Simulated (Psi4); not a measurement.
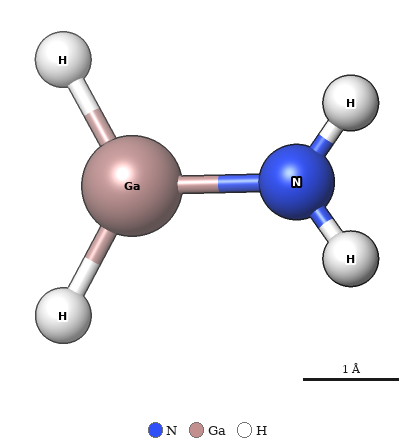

The structure as given in the input (ball-and-stick view, seen at a tilt). Sticks mark near contacts. Bond lengths as drawn: Ga–H 1.55 Å, Ga–N 1.80 Å and H–N 1.01 Å.

**Field calculation, with input and output: GaNH$_{4}$ (part 1 of 2)**

GaNH$_{4}$, SMILES [NH2][GaH2], computed with OLCCD/def2-SVP, RHF, in an applied electric field (Psi4 1.11).

The geometry comes from this level: GFN2-xTB.

### Output
```
Psi4 1.11 release

    For method 'OLCCD', SCF Algorithm Type (re)set to DISK_DF.

   => Loading Basis Set <=

    Name: DEF2-SVP
    Role: ORBITAL
    Keyword: BASIS

         ---------------------------------------------------------
                                   SCF
                              RHF Reference
                        1 Threads,   1525 MiB Core
         ---------------------------------------------------------

  ==> Geometry <==

    Molecular point group: c1
    Full point group: C1

    Geometry (in Angstrom), charge = 0, multiplicity = 1:

       Center              X                  Y                   Z               Mass
    ------------   -----------------  -----------------  -----------------  -----------------
         N           -0.010890000000    -0.953070000000     0.044760000000    14.003074004430
         GA           0.008780000000     0.846340000000    -0.041070000000    68.925573500000
         H            0.261590000000    -1.585910000000    -0.698360000000     1.007825032230
         H           -0.294460000000    -1.503880000000     0.847580000000     1.007825032230
         H            0.468650000000     1.533200000000    -1.349240000000     1.007825032230
         H           -0.433670000000     1.663320000000     1.196330000000     1.007825032230

  Running in c1 symmetry.

  Rotational constants: A =      3.33969  B =      0.23340  C =      0.21816 [cm^-1]
  Rotational constants: A = 100121.24826  B =   6997.24321  C =   6540.17376 [MHz]
  Nuclear repulsion =  108.896432859014354

  Charge       = 0
  Multiplicity = 1
  Electrons    = 42
  Nalpha       = 21
  Nbeta        = 21

  ==> Algorithm <==

  SCF Algorithm Type is DISK_DF.
  DIIS enabled.
  MOM disabled.
  Fractional occupation disabled.
  Guess Type is SAD.
  Energy threshold   = 1.00e-08
  Density threshold  = 1.00e-08
  Integral threshold = 1.00e-12

  ==> Primary Basis <==

  Basis Set: DEF2-SVP
    Blend: DEF2-SVP
    Number of shells: 30
    Number of basis functions: 66
    Number of Cartesian functions: 70
    Spherical Harmonics?: true
    Max angular momentum: 2

   => Loading Basis Set <=

    Name: (DEF2-SVP AUX)
    Role: JKFIT
    Keyword: DF_BASIS_SCF

  ==> Integral Setup <==

  ==> DiskDFJK: Density-Fitted J/K Matrices <==

    J tasked:                  Yes
    K tasked:                  Yes
    wK tasked:                  No
    Integrals threads:           1
    Memory [MiB]:             1144
    Algorithm:                Core
    Integral Cache:           SAVE
    Schwarz Cutoff:          1E-12
    Fitting Condition:       1E-10

   => Auxiliary Basis Set <=

  Basis Set: (DEF2-SVP AUX)
    Blend: DEF2-UNIVERSAL-JKFIT
    Number of shells: 109
    Number of basis functions: 415
    Number of Cartesian functions: 544
    Spherical Harmonics?: true
    Max angular momentum: 5

  Perturbing V by 0.002000 mu(z).
  Minimum eigenvalue in the overlap matrix is 2.2520114308E-02.
  Reciprocal condition number of the overlap matrix is 4.8256472610E-03.
    Using symmetric orthogonalization.

  ==> Pre-Iterations <==

  SCF Guess: Superposition of Atomic Densities via on-the-fly atomic UHF (no occupation information).

   -------------------------
    Irrep   Nso     Nmo
   -------------------------
     A         66      66
   -------------------------
    Total      66      66
   -------------------------

  ==> Iterations <==

                           Total Energy        Delta E     RMS |[F,P]|

   @DF-RHF iter SAD: -1975.26933385048733   -1.97527e+03   0.00000e+00
   @DF-RHF iter   1: -1978.29518189422856   -3.02585e+00   3.41212e-02 ADIIS/DIIS
   @DF-RHF iter   2: -1978.53693545365422   -2.41754e-01   3.85726e-02 ADIIS/DIIS
   @DF-RHF iter   3: -1979.73049445250308   -1.19356e+00   2.05477e-03 ADIIS/DIIS
   @DF-RHF iter   4: -1979.73776467001267   -7.27022e-03   2.89100e-04 ADIIS/DIIS
   @DF-RHF iter   5: -1979.73805620468124   -2.91535e-04   6.10033e-05 DIIS
   @DF-RHF iter   6: -1979.73807952142897   -2.33167e-05   2.01161e-05 DIIS
   @DF-RHF iter   7: -1979.73808231181374   -2.79038e-06   1.15194e-05 DIIS
   @DF-RHF iter   8: -1979.73808295166577   -6.39852e-07   2.02896e-06 DIIS
   @DF-RHF iter   9: -1979.73808298404106   -3.23753e-08   3.71386e-07 DIIS
   @DF-RHF iter  10: -1979.73808298504059   -9.99535e-10   6.28746e-08 DIIS
   @DF-RHF iter  11: -1979.73808298506765   -2.70575e-11   8.11393e-09 DIIS
  Energy and wave function converged.

  ==> Post-Iterations <==

    Orbital Energies [Eh]
    ---------------------

    Doubly Occupied:

       1A   -378.767635     2A    -48.137969     3A    -42.480176
       4A    -42.476796     5A    -42.476257     6A    -15.530623
       7A     -6.379111     8A     -4.477912     9A     -4.471634
      10A     -4.471521    11A     -1.197198    12A     -1.186121
      13A     -1.185149    14A     -1.183691    15A     -1.181007
      16A     -1.073124    17A     -0.627739    18A     -0.615455
      19A     -0.482906    20A     -0.419760    21A     -0.393918

    Virtual:

      22A      0.080980    23A      0.144007    24A      0.175721
      25A      0.215303    26A      0.251703    27A      0.258369
      28A      0.275152    29A      0.416636    30A      0.441481
      31A      0.507486    32A      0.509152    33A      0.599776
      34A      0.614832    35A      0.635508    36A      0.799986
      37A      0.848192    38A      0.917610    39A      0.973979
      40A      1.081433    41A      1.126278    42A      1.134484
      43A      1.185929    44A      1.216278    45A      1.559971
      46A      1.804086    47A      1.861785    48A      1.890768
      49A      1.913986    50A      1.987289    51A      2.076707
      52A      2.108466    53A      2.120410    54A      2.221228
      55A      2.392081    56A      2.409271    57A      2.423124
      58A      2.453327    59A      2.582161    60A      2.735868
      61A      2.848427    62A      2.876247    63A      2.938470
      64A      3.277606    65A      3.460017    66A      3.743256

    Final Occupation by Irrep:
              A
    DOCC [    21 ]
    NA   [    21 ]
    NB   [    21 ]

  @DF-RHF Final Energy: -1979.73808298506765

   => Energetics <=

    Nuclear Repulsion Energy =            108.8964328590143538
    One-Electron Energy =               -2978.8376268062374947
    Two-Electron Energy =                 890.2031109621552787
    Total Energy =                      -1979.7380829850676491

Computation Completed

Properties will be evaluated at   0.000000,   0.000000,   0.000000 [a0]

Properties computed using the SCF density matrix

 Multipole Moments:

 ------------------------------------------------------------------------------------
     Multipole            Electronic (a.u.)      Nuclear  (a.u.)        Total (a.u.)
 ------------------------------------------------------------------------------------

 L = 1.  Multiply by 2.5417464519 to convert [e a0] to [Debye]
 Dipole X            :         -0.3721860            0.3742792            0.0020931
 Dipole Y            :        -37.6157600           37.1742766           -0.4414834
 Dipole Z            :          1.7824048           -1.8208267           -0.0384219
 Magnitude           :                                                    0.4431571

 ------------------------------------------------------------------------------------

	total time  =          1 seconds =       0.02 minutes
  Constructing Basis Sets for DFOCC...

   => Loading Basis Set <=

    Name: (DEF2-SVP AUX)
    Role: JKFIT
    Keyword: DF_BASIS_SCF

   => Loading Basis Set <=

    Name: (DEF2-SVP AUX)
    Role: RIFIT
    Keyword: DF_BASIS_CC

  Module DFOCC Options:
  ----------------------------------------------------------------------------
  ACTIVE                        => (empty)
  BASIS_RELATIVISTIC            => (empty)
  BENCH                         => (empty)
  CC_DIIS_MAX_VECS              => (empty)
  CC_DIIS_MIN_VECS              => (empty)
  CC_LAMBDA                     => (empty)
  CC_MAXITER                    => (empty)
  CC_TYPE                       => DF              !
  CHOLESKY                      => FALSE           !
  CHOLESKY_TOLERANCE            => (empty)
  CI_TYPE                       => (empty)
  COMPUT_S2                     => (empty)
  CUBEPROP_BASIS_FUNCTIONS      => (empty)
  CUBEPROP_FILEPATH             => (empty)
  CUBEPROP_ISOCONTOUR_THRESHOLD => (empty)
  CUBEPROP_ORBITALS             => (empty)
  CUBEPROP_TASKS                => (empty)
  CUBIC_BASIS_TOLERANCE         => (empty)
  CUBIC_BLOCK_MAX_POINTS        => (empty)
  CUBIC_GRID_OVERAGE            => (empty)
  CUBIC_GRID_SPACING            => (empty)
  CUTOFF                        => (empty)
  DDX                           => (empty)
  DEBUG                         => (empty)
  DERTYPE                       => (empty)
  DF_BASIS_CC                   => (empty)
  DIE_IF_NOT_CONVERGED          => (empty)
  DKH_ORDER                     => (empty)
  DOCC                          => (empty)
  DO_DIIS                       => (empty)
  DO_LEVEL_SHIFT                => (empty)
  DO_SCS                        => FALSE           !
  DO_SOS                        => FALSE           !
  E3_SCALE                      => (empty)
  EKT_IP                        => (empty)
  EXTERNAL_POTENTIAL_SYMMETRY   => (empty)
  E_CONVERGENCE                 => 1e-06           !
  FREEZE_CORE                   => TRUE            !
  FREEZE_CORE_POLICY            => (empty)
  FROZEN_DOCC                   => (empty)
  FROZEN_UOCC                   => (empty)
  HESS_TYPE                     => (empty)
  INTEGRAL_CUTOFF               => (empty)
  INTEGRAL_PACKAGE              => (empty)
  LEVEL_SHIFT                   => (empty)
  LINEQ_SOLVER                  => (empty)
  LITERAL_CFOUR                 => (empty)
  LS_THC_BASIS_TOLERANCE        => (empty)
  LS_THC_DF                     => (empty)
  LS_THC_PRUNING_SCHEME         => (empty)
  LS_THC_RADIAL_POINTS          => (empty)
  LS_THC_SPHERICAL_POINTS       => (empty)
  LS_THC_S_EPSILON              => (empty)
  LS_THC_WEIGHTS_TOLERANCE      => (empty)
  MAT_NUM_COLUMN_PRINT          => (empty)
  MAX_MOGRAD_CONVERGENCE        => (empty)
  MAX_RADIAL_MOMENT             => (empty)
  MBIS_D_CONVERGENCE            => (empty)
  MBIS_MAXITER                  => (empty)
  MBIS_PRUNING_SCHEME           => (empty)
  MBIS_RADIAL_POINTS            => (empty)
  MBIS_SPHERICAL_POINTS         => (empty)
  MOLDEN_WITH_VIRTUAL           => (empty)
  MOLDEN_WRITE                  => (empty)
  MO_DIIS_NUM_VECS              => (empty)
  MO_MAXITER                    => (empty)
  MO_STEP_MAX                   => (empty)
  MP2_AMP_TYPE                  => (empty)
  MP2_OS_SCALE                  => (empty)
  MP2_SOS_SCALE                 => (empty)
  MP2_SOS_SCALE2                => (empty)
  MP2_SS_SCALE                  => (empty)
  MP2_TYPE                      => (empty)
  MP_TYPE                       => (empty)
  NAT_ORBS                      => FALSE           !
  NUM_FROZEN_DOCC               => (empty)
  NUM_FROZEN_UOCC               => (empty)
  NUM_GPUS                      => (empty)
  OCC_ORBS_PRINT                => (empty)
  OEPROP                        => (empty)
  OO_SCALE                      => (empty)
  OPT_METHOD                    => (empty)
  ORBITAL_OPTIMIZER_PACKAGE     => (empty)
  ORB_OPT                       => TRUE            !
  ORB_RESP_SOLVER               => (empty)
  ORTH_TYPE                     => (empty)
  PARENT_SYMMETRY               => (empty)
  PCG_BETA_TYPE                 => (empty)
  PCG_CONVERGENCE               => (empty)
  PCG_MAXITER                   => (empty)
  PCM                           => (empty)
  PE                            => (empty)
  PPL_TYPE                      => (empty)
  PRINT                         => (empty)
  PRINT_NOONS                   => (empty)
  PROPERTIES                    => (empty)
  PROPERTIES_ORIGIN             => (empty)
  PUREAM                        => (empty)
  QCHF                          => (empty)
  QC_MODULE                     => (empty)
  RAS1                          => (empty)
  RAS2                          => (empty)
  RAS3                          => (empty)
  RAS4                          => (empty)
  READ_SCF_3INDEX               => (empty)
  REGULARIZATION                => (empty)
  REG_PARAM                     => (empty)
  RELATIVISTIC                  => (empty)
  REMP_A                        => (empty)
  RESTRICTED_DOCC               => (empty)
  RESTRICTED_UOCC               => (empty)
  RMS_MOGRAD_CONVERGENCE        => (empty)
  R_CONVERGENCE                 => (empty)
  SCF_TYPE                      => DISK_DF         !
  SCREENING                     => (empty)
  SCS_TYPE                      => (empty)
  SOCC                          => (empty)
  SOS_TYPE                      => (empty)
  TRIPLES_IABC_TYPE             => (empty)
  WFN                           => (empty)
  WFN_TYPE                      => DF-OLCCD        !
  WRITER_FILE_LABEL             => (empty)
  ZORA_BASIS_TOLERANCE          => (empty)
  ZORA_NR_DEBUG                 => (empty)
```

The Psi4 run behind this (6 atoms in its input) took 39 s of wall time on one thread of AMD EPYC 7B13 (Zen 3). Command: `psi4 job.inp job.out -n 1`. The host was shared with other jobs.
